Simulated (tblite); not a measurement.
## Run report: C2H11N2PSi2, geometry relaxation

The run: geometry relaxation of C2H11N2PSi2. Method and program: GFN2-xTB geometry optimisation, gas phase (tblite 0.8.0).

It belongs to a series of runs on one base structure; here: H on Si replaced by CH2SiH3.

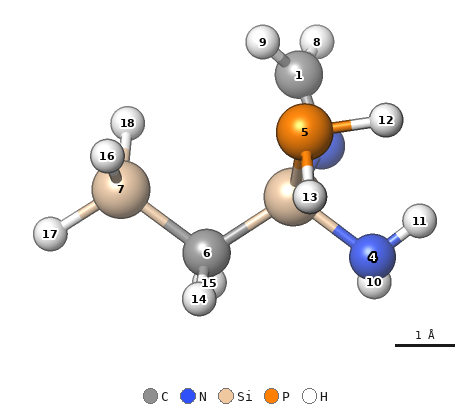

**Figure 1.** The structure as given in the input (ball-and-stick view, seen at a tilt; atoms are numbered from 1 in the order of the input).

Input:
```
{"job": {"kind": "relax", "xc": "GFN2-xTB", "basis": "xTB"}, "charge": 0, "multiplicity": 1}
C     -0.909600    -2.110300     0.618400
N     -0.913900    -1.401500    -0.469600
Si    -0.466500     0.250900    -0.379500
N     -1.414700     0.749100    -1.722600
P     -1.392100     1.330600     1.284700
C      1.278800     0.504800    -0.737200
Si     2.293000     0.044700     0.724200
H     -1.192500    -3.167900     0.565100
H     -0.659100    -1.739600     1.630200
H     -1.119000     0.158000    -2.489700
H     -2.361000     0.410200    -1.527000
H     -2.743300     1.141500     0.901300
H     -1.300900     2.630200     0.731300
H      1.490800     1.548400    -1.001700
H      1.593200    -0.081600    -1.597300
H      2.045600     0.955100     1.884500
H      3.736500     0.139600     0.396800
H      2.026100    -1.355900     1.176400
```

The first line tells a small driver script what to run in tblite; the rest is the geometry in Å.

Hardware: 1 CPU thread, shared host.

Launch command:
```bash
OMP_NUM_THREADS=1 python <driver script> task.json out
```

The program's output:
```
step      E/eV     max force
  0    -589.39185    4.487
  1    -589.66349    4.217
  2    -589.82506    0.824
  3    -589.89713    0.678
  4    -589.95918    0.579
  5    -590.00197    0.528
  6    -590.04564    0.627
  7    -590.08407    0.608
  8    -590.11871    0.425
  9    -590.14341    0.320
 10    -590.15897    0.284
 11    -590.16946    0.250
 12    -590.17750    0.260
 13    -590.18352    0.196
 14    -590.18817    0.144
 15    -590.19222    0.156
 16    -590.19624    0.150
 17    -590.20008    0.133
 18    -590.20362    0.129
 19    -590.20714    0.154
 20    -590.21080    0.149
 21    -590.21405    0.129
 22    -590.21646    0.117
 23    -590.21852    0.102
 24    -590.22100    0.139
 25    -590.22395    0.160
 26    -590.22645    0.118
 27    -590.22791    0.067
 28    -590.22877    0.072
 29    -590.22962    0.066
 30    -590.23050    0.076
 31    -590.23113    0.053
 32    -590.23151    0.045
 33    -590.23178    0.050
 34    -590.23206    0.040
 35    -590.23235    0.046
 36    -590.23261    0.037
 37    -590.23288    0.046
 38    -590.23322    0.047
 39    -590.23356    0.043
 40    -590.23385    0.043
 41    -590.23412    0.046
 42    -590.23447    0.049
 43    -590.23503    0.067
 44    -590.23584    0.094
 45    -590.23668    0.090
 46    -590.23735    0.055
 47    -590.23778    0.045
 48    -590.23803    0.043
 49    -590.23824    0.034
 50    -590.23842    0.027
 51    -590.23855    0.030
 52    -590.23867    0.031
 53    -590.23883    0.033
 54    -590.23902    0.030
 55    -590.23917    0.026
 56    -590.23926    0.027
 57    -590.23932    0.025
 58    -590.23940    0.024
 59    -590.23957    0.035
 60    -590.23984    0.041
 61    -590.24011    0.039
 62    -590.24029    0.027
 63    -590.24040    0.025
 64    -590.24051    0.029
 65    -590.24069    0.040
 66    -590.24091    0.037
 67    -590.24108    0.024
 68    -590.24117    0.022
 69    -590.24124    0.020
 70    -590.24136    0.029
 71    -590.24153    0.038
 72    -590.24171    0.053
 73    -590.24185    0.053
 74    -590.24199    0.038
 75    -590.24213    0.029
 76    -590.24225    0.025
 77    -590.24232    0.023
 78    -590.24239    0.022
 79    -590.24246    0.024
 80    -590.24256    0.032
 81    -590.24267    0.026
 82    -590.24277    0.034
 83    -590.24286    0.025
 84    -590.24296    0.025
 85    -590.24307    0.038
 86    -590.24316    0.029
 87    -590.24323    0.021
 88    -590.24330    0.018
 89    -590.24337    0.025
 90    -590.24346    0.036
 91    -590.24355    0.036
 92    -590.24367    0.028
 93    -590.24378    0.021
 94    -590.24386    0.020
 95    -590.24390    0.026
 96    -590.24394    0.019
 97    -590.24399    0.021
 98    -590.24403    0.015
 99    -590.24406    0.006
```

Trajectory as extended XYZ (Å, eV, eV/Å), 6 of the 100 frames kept, from step=0 to step=99:
```
18
Properties=species:S:1:pos:R:3:forces:R:3 step=0 energy=-589.39185
C    -0.9096   -2.1103    0.6184   -0.2170   0.6100  -1.9070
N    -0.9139   -1.4015   -0.4696    0.4610  -2.6970   3.5560
Si   -0.4665    0.2509   -0.3795   -1.8010   0.4030  -0.3790
N    -1.4147    0.7491   -1.7226   -0.9420  -0.2070  -0.9350
P    -1.3921    1.3306    1.2847   -0.6290   0.9570   1.1570
C     1.2788    0.5048   -0.7372    1.9360   0.8760  -1.1370
Si    2.2930    0.0447    0.7242    1.2490  -0.4300   1.6750
H    -1.1925   -3.1679    0.5651    0.0310   0.3480  -0.0540
H    -0.6591   -1.7396    1.6302   -0.0970  -0.0220  -0.5560
H    -1.1190    0.1580   -2.4897   -0.1020   0.3580  -0.5080
H    -2.3610    0.4102   -1.5270    0.1090   0.5510  -0.3550
H    -2.7433    1.1415    0.9013    0.6710   0.1060  -0.0500
H    -1.3009    2.6302    0.7313   -0.1030  -0.6920   0.1130
H     1.4908    1.5484   -1.0017   -0.1710  -0.1960   0.0410
H     1.5932   -0.0816   -1.5973   -0.1120  -0.0660  -0.0520
H     2.0456    0.9551    1.8845   -0.0230  -0.2970  -0.4180
H     3.7365    0.1396    0.3968   -0.2990  -0.0300   0.0060
H     2.0261   -1.3559    1.1764    0.0400   0.4280  -0.1960
18
Properties=species:S:1:pos:R:3:forces:R:3 step=20 energy=-590.21080
C    -0.8999   -2.2068    0.7533    0.0020   0.0280  -0.0420
N    -0.8183   -1.4936   -0.2669   -0.0270  -0.0920  -0.1100
Si   -0.5725    0.2169   -0.4775    0.0930  -0.0020  -0.0300
N    -1.4723    0.7100   -1.8752   -0.0190   0.0030   0.0130
P    -1.3475    1.3291    1.3322    0.0390  -0.0330   0.0980
C     1.2889    0.5102   -0.7379    0.0950   0.0310  -0.0050
Si    2.3457    0.0486    0.7756   -0.0020   0.0140  -0.0750
H    -1.1009   -3.2689    0.6417    0.0290  -0.0380  -0.0090
H    -0.7892   -1.8432    1.7759   -0.0170   0.0790   0.1250
H    -1.2103    0.3405   -2.7755    0.0870  -0.0060   0.0200
H    -2.4754    0.6624   -1.7919   -0.0510   0.0630  -0.0180
H    -2.6748    1.1627    0.9805   -0.0050   0.0290  -0.0120
H    -1.2910    2.5895    0.7719   -0.0120  -0.0280  -0.0490
H     1.4611    1.5553   -0.9978   -0.0600  -0.0510   0.0520
H     1.6207   -0.0684   -1.6010   -0.0870  -0.0120   0.0890
H     2.0758    0.9508    1.8975   -0.0540  -0.0270  -0.0240
H     3.7653    0.1543    0.4255    0.0150   0.0270  -0.0420
H     2.0858   -1.3430    1.1579   -0.0240   0.0140   0.0160
18
Properties=species:S:1:pos:R:3:forces:R:3 step=40 energy=-590.23385
C    -0.9016   -2.2011    0.7715   -0.0040   0.0130  -0.0080
N    -0.8027   -1.5433   -0.2849   -0.0040  -0.0150  -0.0280
Si   -0.5920    0.1786   -0.4752   -0.0150   0.0040   0.0060
N    -1.4380    0.7354   -1.8786   -0.0010   0.0010  -0.0110
P    -1.3318    1.2727    1.3584   -0.0070   0.0100   0.0040
C     1.2612    0.4887   -0.7378   -0.0040  -0.0090  -0.0070
Si    2.3348    0.0477    0.7602    0.0210   0.0040  -0.0050
H    -1.0082   -3.2812    0.7163    0.0000  -0.0050   0.0080
H    -0.8948   -1.7617    1.7750   -0.0160   0.0120   0.0230
H    -1.1435    0.3751   -2.7721   -0.0010  -0.0030  -0.0080
H    -2.4439    0.7840   -1.8519   -0.0060  -0.0070   0.0100
H    -2.6686    1.1551    1.0220   -0.0070  -0.0210  -0.0070
H    -1.2467    2.5150    0.7632    0.0040   0.0210   0.0360
H     1.4063    1.5359   -0.9967    0.0080  -0.0100  -0.0030
H     1.5756   -0.0925   -1.6014    0.0250  -0.0060  -0.0010
H     2.0252    0.9390    1.8795   -0.0160  -0.0100   0.0020
H     3.7416    0.2060    0.3834    0.0390   0.0170  -0.0050
H     2.1185   -1.3470    1.1572   -0.0170   0.0040  -0.0050
18
Properties=species:S:1:pos:R:3:forces:R:3 step=59 energy=-590.23957
C    -0.9291   -2.1657    0.7797   -0.0110   0.0090  -0.0190
N    -0.7706   -1.5451   -0.2916    0.0010   0.0060  -0.0200
Si   -0.5795    0.1817   -0.4856   -0.0180   0.0080   0.0220
N    -1.4313    0.7407   -1.8849    0.0060   0.0000   0.0010
P    -1.3411    1.2088    1.3828   -0.0070  -0.0070  -0.0170
C     1.2749    0.4736   -0.7602    0.0030  -0.0030   0.0020
Si    2.3470    0.0558    0.7448    0.0250   0.0020   0.0210
H    -1.0005   -3.2491    0.7636   -0.0110  -0.0180   0.0050
H    -1.0099   -1.6825    1.7605   -0.0080  -0.0010   0.0340
H    -1.1387    0.3777   -2.7780   -0.0030   0.0050  -0.0080
H    -2.4372    0.7901   -1.8554   -0.0050  -0.0100   0.0110
H    -2.6698    1.1149    1.0055    0.0060   0.0010   0.0080
H    -1.2388    2.4895    0.8786    0.0090  -0.0110  -0.0100
H     1.4312    1.5097   -1.0498    0.0010   0.0240  -0.0020
H     1.5821   -0.1352   -1.6068    0.0170  -0.0120  -0.0190
H     1.9851    0.9201    1.8712   -0.0030  -0.0120  -0.0070
H     3.7558    0.2720    0.3974   -0.0060   0.0040  -0.0020
H     2.1615   -1.3506    1.1165    0.0040   0.0150  -0.0010
18
Properties=species:S:1:pos:R:3:forces:R:3 step=79 energy=-590.24246
C    -0.9967   -2.1620    0.7789    0.0100  -0.0070   0.0080
N    -0.7500   -1.5685   -0.2909   -0.0100   0.0080  -0.0110
Si   -0.5531    0.1587   -0.4892   -0.0180   0.0060   0.0150
N    -1.4359    0.7289   -1.8646    0.0040   0.0070  -0.0010
P    -1.3163    1.1727    1.3865    0.0010  -0.0030  -0.0060
C     1.2961    0.4718   -0.7734   -0.0040  -0.0060   0.0040
Si    2.3719    0.0794    0.7372    0.0130   0.0010   0.0090
H    -1.0900   -3.2442    0.7856   -0.0020  -0.0020  -0.0140
H    -1.1312   -1.6538    1.7427   -0.0140  -0.0020   0.0110
H    -1.1421    0.4188   -2.7768    0.0030  -0.0100   0.0010
H    -2.4425    0.7407   -1.8189    0.0030  -0.0090  -0.0070
H    -2.6444    1.0951    1.0036    0.0100   0.0010   0.0030
H    -1.1968    2.4529    0.8868    0.0010   0.0040   0.0000
H     1.4352    1.5103   -1.0656   -0.0010   0.0080   0.0000
H     1.6162   -0.1344   -1.6173   -0.0040  -0.0090  -0.0120
H     1.9571    0.9125    1.8680    0.0050   0.0000   0.0040
H     3.7715    0.3647    0.4034   -0.0030  -0.0010   0.0030
H     2.2423   -1.3371    1.0924    0.0050   0.0130  -0.0080
18
Properties=species:S:1:pos:R:3:forces:R:3 step=99 energy=-590.24406
C    -1.0518   -2.1713    0.7699    0.0000   0.0000  -0.0020
N    -0.7492   -1.5711   -0.2815    0.0010  -0.0030   0.0020
Si   -0.5478    0.1555   -0.4738   -0.0020   0.0030   0.0050
N    -1.4284    0.7138   -1.8570    0.0020   0.0050   0.0000
P    -1.2944    1.1770    1.4036   -0.0020  -0.0020  -0.0040
C     1.2987    0.4706   -0.7734    0.0010   0.0000   0.0020
Si    2.3948    0.1039    0.7294    0.0020  -0.0060  -0.0010
H    -1.1470   -3.2535    0.7613    0.0000   0.0020   0.0010
H    -1.2376   -1.6705    1.7294   -0.0010  -0.0030  -0.0010
H    -1.1114    0.4079   -2.7631    0.0000  -0.0010  -0.0030
H    -2.4355    0.6906   -1.8284    0.0000   0.0000   0.0020
H    -2.6256    1.1051    1.0325    0.0000   0.0010  -0.0040
H    -1.1723    2.4553    0.8995    0.0000   0.0010   0.0010
H     1.4286    1.5067   -1.0789   -0.0020   0.0010   0.0000
H     1.6131   -0.1433   -1.6144    0.0000  -0.0020   0.0010
H     1.9604    0.9109    1.8719    0.0020   0.0020   0.0010
H     3.7834    0.4383    0.3946   -0.0030   0.0010  -0.0020
H     2.3131   -1.3198    1.0668    0.0020   0.0030   0.0010
```

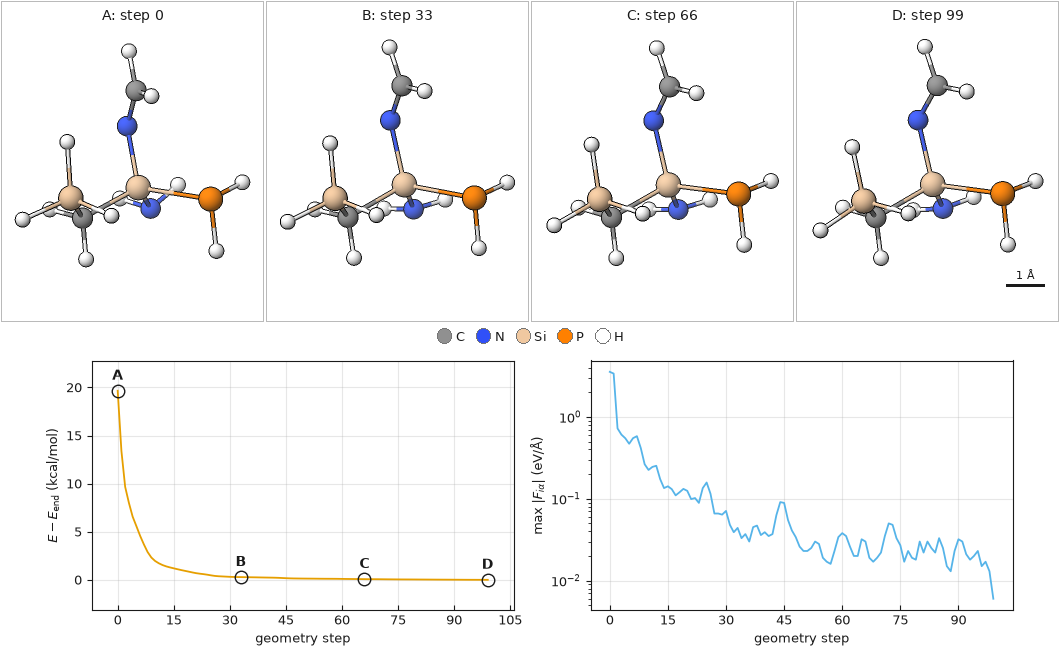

**Figure 2.** Frames of the relaxation (ball-and-stick view, seen at a tilt) above the curves, on which the letters mark them (steps are counted from 0).

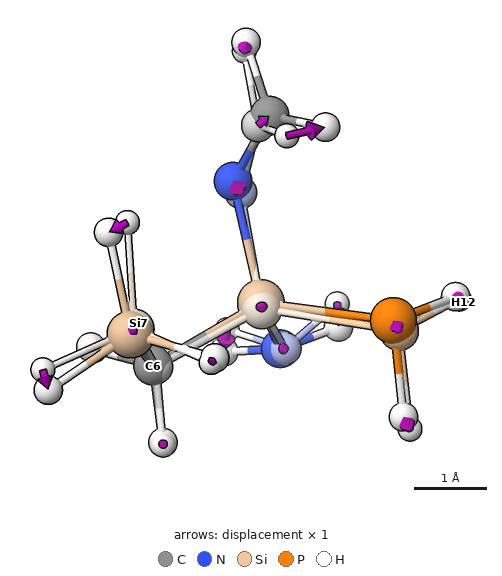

**Figure 3.** Start (faint) and end (solid) with the displacements as pink arrows, at true length (ball-and-stick view, seen at a tilt). The two geometries are laid on each other by the best rigid fit. H9 moves most after the best rigid fit: 0.60 Å. Largest moves by element: H 0.60 Å, N 0.30 Å, C 0.22 Å, P 0.21 Å, Si 0.16 Å. Among the contacts that change: Si3–C6 1.800 → 1.897 Å, Si3–P5 2.189 → 2.264 Å, C6–Si7 1.837 → 1.896 Å, C1–N2 1.299 → 1.248 Å. Among the angles that change: N2–Si3–N4 95.4° → 110.3°, Si3–N4–H11 105.4° → 118.6°, Si3–N4–H10 105.2° → 117.4°. Over 99 geometry steps the energy falls by 19.7 kcal/mol. The largest force component goes from 3.6 to 0.006 eV/Å. (Atoms are counted from 1 in the order of the input.)

Key numbers:

```csv
quantity,value
outcome,converged
total energy,−590.2441 eV
wall time,1.5 s
peak memory,0.18 GiB
```

Hardware: one thread of Arm Neoverse N1. The machine was shared with other jobs.
